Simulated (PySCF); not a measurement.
C5H13ClOSi2

```yaml
atoms:
  - { symbol: Si, position_ang: [-3.0825, 0.8608, 0.2422] }
  - { symbol: C, position_ang: [-1.1818, 0.7657, 0.1456] }
  - { symbol: C, position_ang: [-0.7172, -0.5834, -0.3375] }
  - { symbol: C, position_ang: [-0.6102, -1.7535, 0.5997] }
  - { symbol: C, position_ang: [0.6308, -1.1402, 0.0220] }
  - { symbol: Cl, position_ang: [1.4578, -2.0630, -1.2379] }
  - { symbol: C, position_ang: [1.6193, -0.3873, 0.8778] }
  - { symbol: O, position_ang: [2.0725, 0.7905, 0.2961] }
  - { symbol: Si, position_ang: [2.6703, 1.0745, -1.1880] }
  - { symbol: H, position_ang: [-3.4648, 2.1982, 0.6941] }
  - { symbol: H, position_ang: [-3.5642, -0.1443, 1.1920] }
  - { symbol: H, position_ang: [-3.6496, 0.5952, -1.0805] }
  - { symbol: H, position_ang: [-0.8000, 1.5338, -0.5297] }
  - { symbol: H, position_ang: [-0.7530, 0.9781, 1.1244] }
  - { symbol: H, position_ang: [-1.0555, -0.8171, -1.3410] }
  - { symbol: H, position_ang: [-0.7983, -1.5880, 1.6505] }
  - { symbol: H, position_ang: [-0.9040, -2.7312, 0.2501] }
  - { symbol: H, position_ang: [2.4740, -1.0423, 1.0971] }
  - { symbol: H, position_ang: [1.1482, -0.1161, 1.8301] }
  - { symbol: H, position_ang: [1.6563, 0.9093, -2.2323] }
  - { symbol: H, position_ang: [3.0301, 2.4695, -0.9845] }
  - { symbol: H, position_ang: [3.8114, 0.2101, -1.4917] }
```

Geometry: GFN2-xTB.

These are results of PBE0/pcSseg-1, SCF density, gas phase, non-relativistic in PySCF, not measurements.

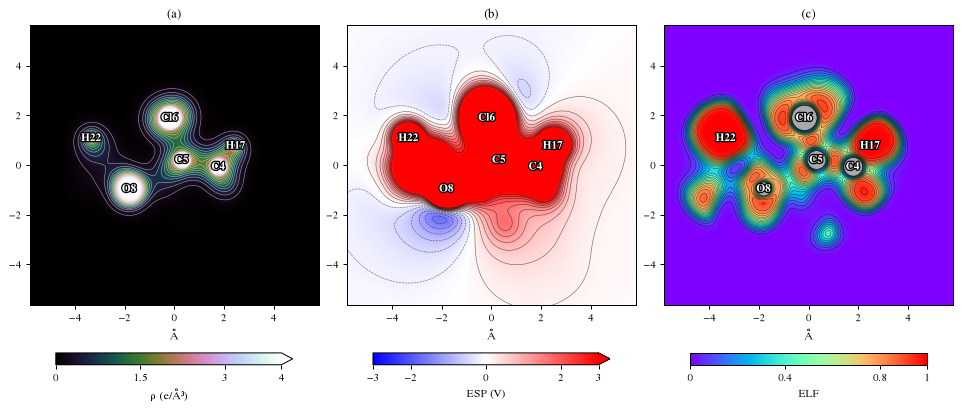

Figure 1. (a) electron density; (b) electrostatic potential; (c) ELF on the plane of atoms C4, C5 and Cl6. Grey discs cover the atomic cores in the ELF map.

What do the fields say about this system?

Answer.
- The plane passes through C, Cl, O and H nuclei.
- C–C (1.50 Å): ρ at the midpoint is about 1.6 e/Å³; the ELF peaks at about 0.90 between the atoms (a covalent bond).
- C–Cl (1.77 Å): the density is about 1.4 e/Å³ at the midpoint; the ELF peaks at about 0.90 between the atoms: a shared electron pair.
- C–H (1.08 Å): ρ is about 2 e/Å³ halfway; the ELF climbs to about 1 towards the hydrogen, as it does in any bond to H: a covalent bond by its length.
- The ELF also peaks beside O8 and Cl6, away from the bonds: lone-pair regions.
- In this plane, outside the dense part of the molecule, the potential is most negative (−1.7 V) near O8.

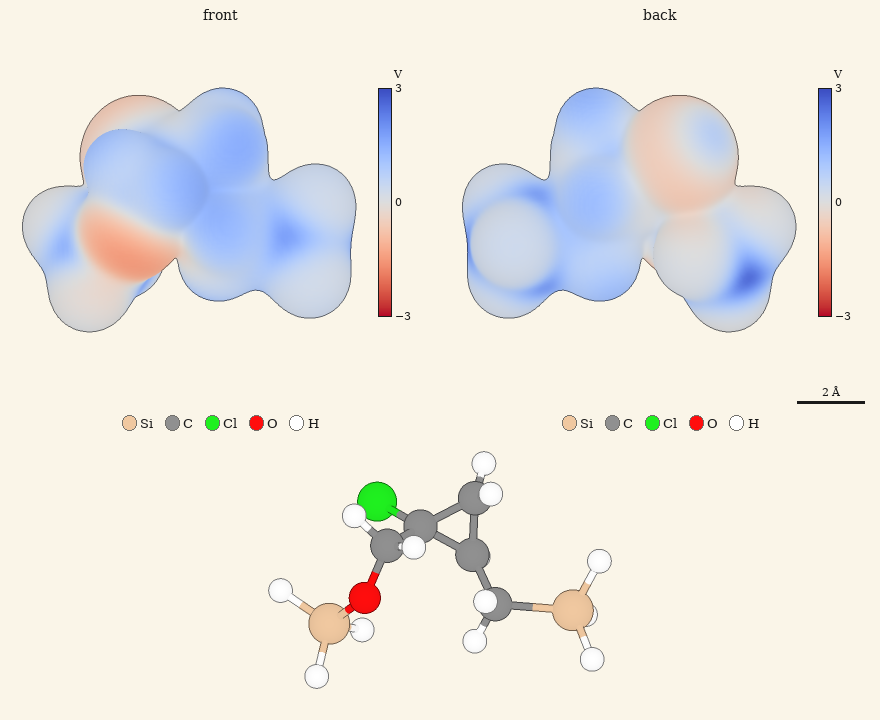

Figure 2. The molecular electrostatic potential painted on the density surface at 0.004 e/bohr³, seen from the front and from behind; the colour scale runs from red (negative) to blue (positive). The bare structure is drawn below in the same view.

Where is the surface potential most negative and most positive?

Answer. The most negative region (about −1.4 V) lies over O8, the most positive (about +2.0 V) over Si9. Cl6 shows a σ-hole: about +0.7 V at the tip opposite its bond, against about −0.3 V on its flanks. O8 is a likely acceptor of a hydrogen bond.

What dipole moment does the calculation give?

Answer. Its dipole moment is 1.43 D.

Time and hardware: the PBE0/pcSseg-1 NMR shielding run behind this (22 atoms in its input) needed 2.3 min on one thread of Arm Neoverse N1, with a peak memory of 1.1 GiB. The host was shared with other jobs.
